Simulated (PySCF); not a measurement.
# C$_{2}$H$_{7}$NOSi: what the fields show

Input file:

```
{"job": {"kind": "uv", "xc": "CAM-B3LYP", "basis": "def2-SVPD", "nstates": 8, "ntriplets": 3}, "charge": 0, "multiplicity": 1}
C      1.833832     0.617552    -0.021825
C      1.452567    -0.522428     0.525950
O      0.250482    -1.105489     0.404186
Si    -1.098755    -0.719861    -0.424558
N     -1.656190     0.840319     0.055526
H      2.824433     1.000435     0.136172
H      1.163543     1.190451    -0.637053
H      2.117878    -1.108801     1.152202
H     -0.878882    -0.602097    -1.864798
H     -1.895483    -1.881061    -0.036732
H     -2.506682     1.198104    -0.345895
H     -1.605545     1.092190     1.030798
```

Launched as:

```sh
OMP_NUM_THREADS=1 python probes_run.py task.json out
```

Geometry: GFN2-xTB.

These are results of PySCF 2.14.0, CAM-B3LYP/def2-SVPD, SCF density, gas phase, not measurements.

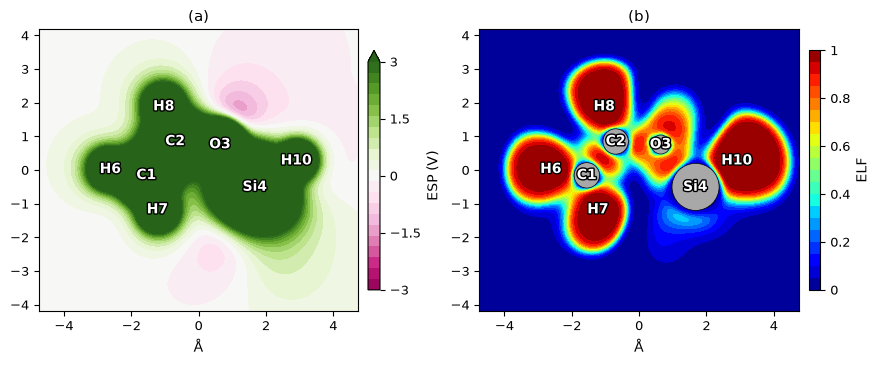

Figure 1. (a) molecular electrostatic potential; (b) electron localisation function on the plane of atoms C1, C2 and O3. Grey discs cover the atomic cores in the ELF map.

Question: Describe what can be read from this map.

Answer: The section cuts through C, O, Si and H sites.
C–C (1.32 Å): the ELF peaks at about 0.95 between the atoms (a multiple bond).
C–O (1.34 Å): the ELF peaks at about 0.90 between the atoms, as expected for a polar covalent bond.
Si–O (1.63 Å): the ELF peaks at about 0.90 between the atoms, as expected for a polar covalent bond.
C–H (1.07 Å): the ELF climbs to about 1 towards the hydrogen, as it does in any bond to H; an ordinary covalent bond to hydrogen.
Si–H (1.46 Å): the ELF climbs to about 1 towards the hydrogen.
The ELF also peaks beside O3, away from the bonds: lone-pair regions.
In this plane, outside the dense part of the molecule, the potential is most negative (−1.4 V) near O3.

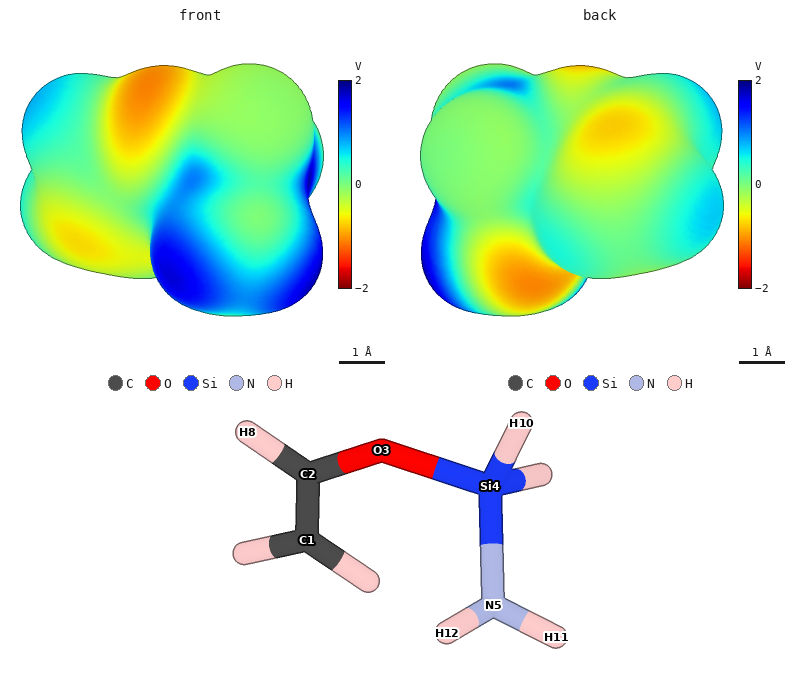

Figure 2. The molecular electrostatic potential painted on the density surface at 0.002 e/bohr³, seen from the front and from behind; the colour scale runs from red (negative) to blue (positive). The bare structure is drawn below in the same view.

Question: Where is the surface potential most negative and most positive?

Answer: The most negative region (about −1.1 V) lies over O3 and N5, the most positive (about +1.8 V) over Si4 and H11.

Cost: the TDDFT CAM-B3LYP/def2-SVPD run behind this (12 atoms in its input) took 17 s of wall time on one thread of AMD EPYC 7B13, with a peak memory of 0.73 GiB. The host was shared with other jobs, which can slow a run.
